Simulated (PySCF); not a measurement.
## Electronic structure of C$_{2}$H$_{8}$B$_{2}$ in real space

```xyz
12

B    -0.7634    1.5858    0.3596
B    -0.0706    0.1558   -0.0075
C    -0.9199   -1.1518   -0.3177
C     1.5071   -0.0435   -0.0087
H    -1.0088    2.3980   -0.4518
H    -1.0501    1.8936    1.4557
H    -0.4091   -1.8584   -0.9684
H    -1.0939   -1.6675    0.6275
H    -1.9013   -0.9504   -0.7413
H     2.0802    0.8797    0.0408
H     1.7821   -0.6381    0.8628
H     1.8490   -0.6038   -0.8771
```

Geometry: GFN2-xTB.

The calculation used wB97X-D/def2-SVPD, SCF density, gas phase in PySCF.

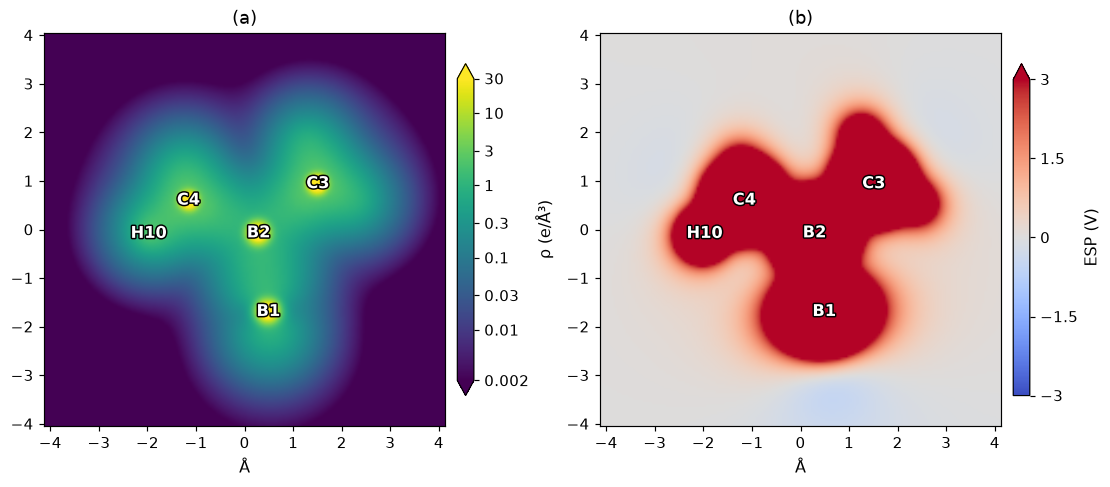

Figure 1. (a) electron density; (b) electrostatic potential on the plane of atoms B1, B2 and C3.

**Interpret the plot.**

The section cuts through B, C and H sites.
C–B (1.59 Å): ρ at the midpoint is about 1.3 e/Å³.
B–B (1.63 Å): ρ at the midpoint is about 1.2 e/Å³.
C–H (1.09 Å): the density is about 1.9 e/Å³ at the midpoint.
In this plane, outside the dense part of the molecule, the potential is most negative (−0.5 V) near H6, which lies off the plane.

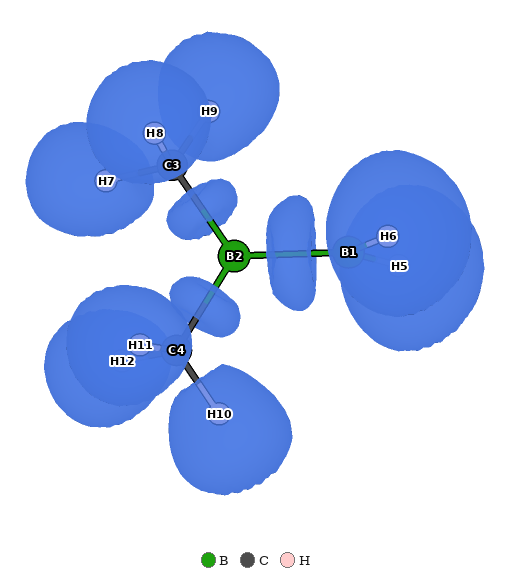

Figure 2. Isosurface of the electron localisation function at 0.8 (blue), seen at a tilt. Only the valence region is drawn (cores and ρ < 0.01 e/Å³ removed).

**Describe the localisation domains.**

At this value the surface marks out one region between bonded B–B atoms (shared pairs), two regions between bonded B–C atoms (shared pairs) and eight regions around hydrogen nuclei. Along the contacts the grid gives the following. C–B (1.59 Å): the ELF peaks at about 1 between the atoms; a shared electron pair. B–B (1.63 Å): the ELF peaks at about 1 between the atoms (localised, covalent bonding).

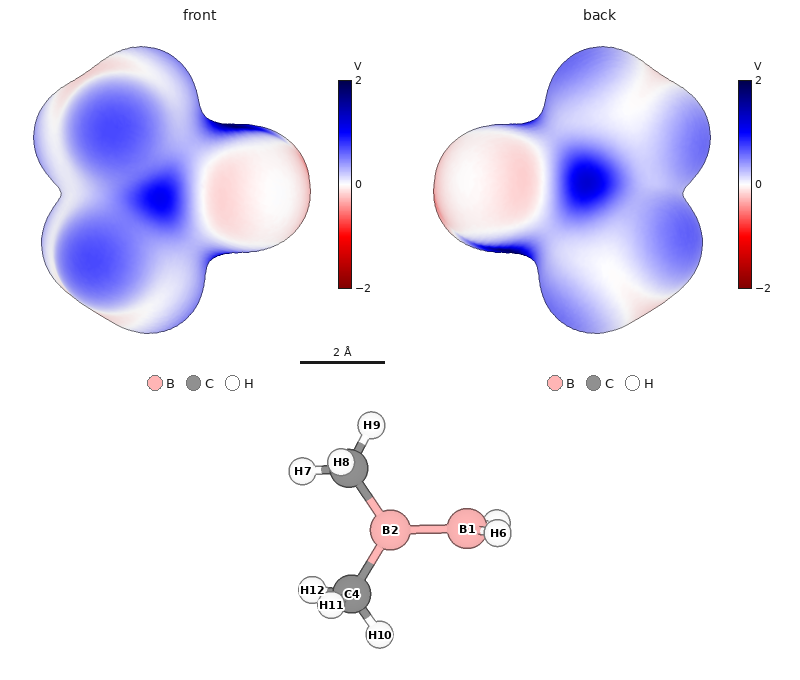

Figure 3. The electrostatic potential painted on the density surface at 0.002 e/bohr³, seen from the front and from behind; the colour scale runs from red (negative) to blue (positive). The bare structure is drawn below in the same view.

**Describe the electrostatic potential map.**

The most negative region (about −0.5 V) lies over H6, the most positive (about +1.7 V) over B1.

The TDDFT wB97X-D/def2-SVPD run behind this (12 atoms in its input) took 24 s (wall time) on one thread of Arm Neoverse N1, with a peak memory of 0.56 GiB. The host was shared, so the time is rough.
